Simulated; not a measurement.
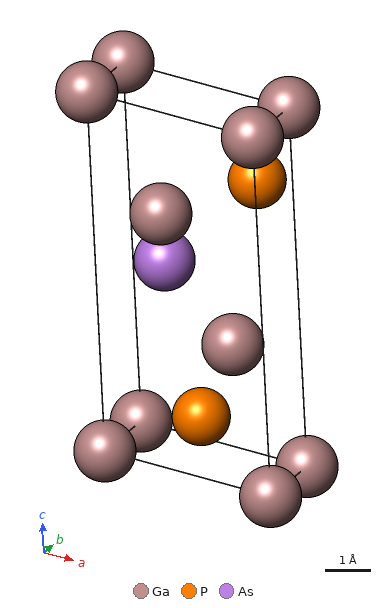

Shown here is a spheres-only view of the crystal, taken slightly off an axis. The lines enclose the cell (the run's own, in a reduced setting); boundary atoms appear with their images.

```xyz
6
Lattice="0.0000 -3.9471 0.0000 3.9471 0.0000 0.0000 -1.9735 1.9735 8.3829" Properties=species:S:1:pos:R:3 pbc="T T T"
Ga    0.0000    0.0000    0.0000
Ga    1.9735   -1.9735    2.7249
Ga    0.0000    0.0000    5.6580
P     0.0000   -1.9735    1.3631
P     0.0000   -1.9735    7.0199
As    1.9735    0.0000    4.1915
```

The calculation: DFT PBE, scalar-relativistic, plane waves, PAW, with wavefunction cutoff 420 eV, k-points about 0.23 Å⁻¹ apart, Gaussian smearing of 0.02 eV, no spin polarisation.

### List the Bader charges.

Ga +0.76 to +0.83 e; As -0.69 e; P -0.83 e.

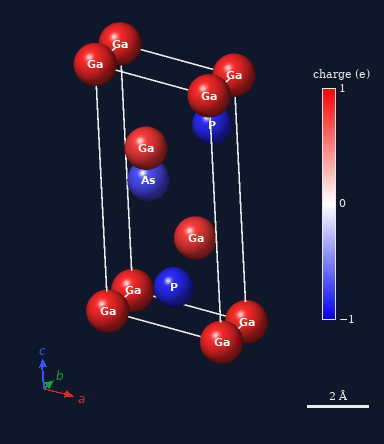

The atoms coloured by those charges.

Starting structure: a structure type filled with these elements by a generator (whether the compound takes this form wasn't checked). Earlier steps of the study, as a rule a relaxation of our own, may have changed the cell and positions, so they can lie some per cent off the listed ones. It was run through an electronic-structure code as a DFT input.

Timing: the PBE single point behind this (6 atoms in its input) took 1.7 min of wall time on 4 threads of Intel Xeon Platinum 8259CL (Skylake/Cascade Lake), with a peak memory of 1.3 GiB. Launch command: `dft run input.yaml --threads 4 --pin off --max-ram 8192MiB --backend cpu --events-out ev --progress --plain --runs-dir out`. The host was shared, and the program was a development build.
